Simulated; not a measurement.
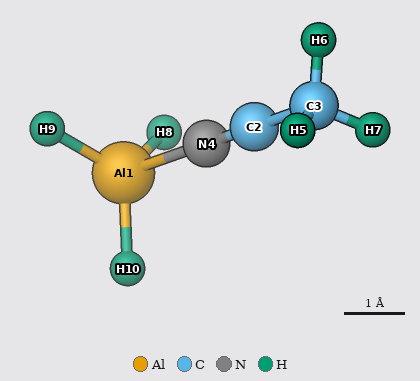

**Figure 1.** The input geometry of run 1 (ball-and-stick view, seen at a tilt; atoms are numbered from 1 in the order of the input). Sticks mark near contacts. Bond lengths as drawn: Al–H 1.61 Å, Al–N 2.03 Å, C–C 1.45 Å, C–H 1.11 Å and C–N 1.17 Å.

## C2H6AlN: a changed input and its effect

System: C2H6AlN.
Method of run 1: RKS PBE0-D4/def2-TZVP.

The geometry comes from this level: PBE-D4/def2-SVP. Text and figures count atoms from 1; the logs count them from 0 in places.

## Input file, run 1
```yaml
crystal:
  periodic: [false, false, false]
  atoms:
    - {symbol: Al, position_ang: [0.000705, 0.006598, -2.416620]}
    - {symbol: C, position_ang: [-0.005660, -0.001439, 0.778569]}
    - {symbol: C, position_ang: [-0.000009, -0.006151, 2.227524]}
    - {symbol: N, position_ang: [-0.008331, 0.002122, -0.387199]}
    - {symbol: H, position_ang: [-1.039303, -0.041402, 2.611351]}
    - {symbol: H, position_ang: [0.492842, 0.911033, 2.607799]}
    - {symbol: H, position_ang: [0.551618, -0.891944, 2.601465]}
    - {symbol: H, position_ang: [1.595876, 0.007928, -2.662769]}
    - {symbol: H, position_ang: [-0.794643, 1.386405, -2.677476]}
    - {symbol: H, position_ang: [-0.793096, -1.373150, -2.682634]}
basis:
  gaussian: {orbitals: def2-TZVP, initial_orbitals: start.molden}
hamiltonian: {xc: pbe0, dispersion: d4}
scf: {omitted_lower_state_checks: [starts]}
output: {orbitals: {seedname: orbitals}}
```

Launched with:
```bash
dft run in.yaml --threads 2 --pin off --events-out ev --progress --plain --max-ram 4352MiB
```

Hardware: 2 threads of Arm Neoverse V1, 23 GiB of memory available, shared host.

## Output (run 1)
```
Functional definition: PBE0
  parameter a = 0.25
  parameter kappa = 0.804
  parameter beta = 0.06672455060314922
  exchange = (1 - a)*pbe_x(kappa = kappa, mu = beta*pi^2/3) + a*exact_x
  correlation = pbe_c(beta = beta)
these checks for a lower state are left out or cut short: starts
1058 factors; their error is unknown
mean field evaluation 1: about -10249.7150 eV, gradient 1.1e2 eV
mean field evaluation 2: about -10251.9783 eV, gradient 2.1e0 eV
mean field evaluation 4: about -10252.0028 eV, gradient 3.3e-1 eV
mean field evaluation 8: about -10252.0030 eV, gradient 2.6e-5 eV
mean field -10252.00296807 eV, -376.7541600194 hartree, gradient 2.6e-5 eV, S^2 0.000000; 0 other end points of the search recorded, 0 dependent functions left out
reference -10252.00300668 eV, -376.7541614381 hartree; 19, 19 occupied and 147, 147 virtual orbitals, 1058 factors
Total energy: -10252.13142701 eV, -376.7588807983 hartree
Checks for a lower state left out: starts
```

The input of run 2 differs as follows (lines with − go, lines with + come):
```diff
-hamiltonian: {xc: pbe0, dispersion: d4}
+correlation: {method: mp2}
```

What does this change do to the results?

The total energies belong to different models, so their difference says nothing on which is more stable or more accurate. The HOMO goes from −7.14 to −10.17 eV. The LUMO goes from −1.02 to 2.35 eV.

## Output (run 2)
```
Functional definition: HF
  exchange = exact_x
  correlation = 0
these checks for a lower state are left out or cut short: starts
1114 factors; integrals over basis functions are off by at most 1.3e-3 eV
mean field evaluation 1: about -10220.8234 eV, gradient 2.6e1 eV
mean field evaluation 2: about -10221.5044 eV, gradient 7.9e-1 eV
mean field evaluation 4: about -10221.7604 eV, gradient 8.6e-3 eV
mean field evaluation 8: about -10221.7604 eV, gradient 2.9e-6 eV
mean field -10221.76043303 eV, -375.6427673559 hartree, gradient 2.9e-6 eV, S^2 0.000000; 0 other end points of the search recorded, 0 dependent functions left out
8 core orbitals not correlated: weight in the atoms' cores, before any rotation towards them, 1.000 or more for the frozen orbitals, at most 0.000 for the correlated occupied ones
reference -10221.76043303 eV, -375.6427673559 hartree; 11, 11 occupied and 147, 147 virtual orbitals, 1114 factors
second order -16.33917824 eV of doubles, -0.00000000 eV of singles
Total energy: -10238.09961127 eV, -376.2432210812 hartree
Checks for a lower state left out: starts
```

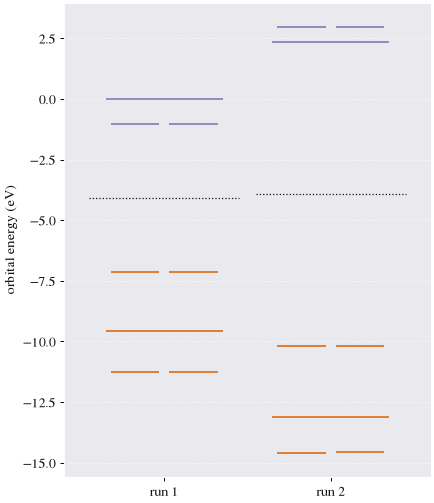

**Figure 2.** The five highest filled and three lowest empty orbital energies of the two runs; the dotted lines part filled from empty levels. The HOMO–LUMO gap is 6.12 eV in run 1 and 12.52 eV in run 2.

## The two runs side by side

```tsv
quantity	run 1	run 2
outcome	converged	converged
total energy (hartree)	−376.758881	−376.243221
HOMO (eV)	−7.14	−10.17
LUMO (eV)	−1.02	2.35
basis functions	166	166
wall time (shared host)	2.5 s	1.6 s
```
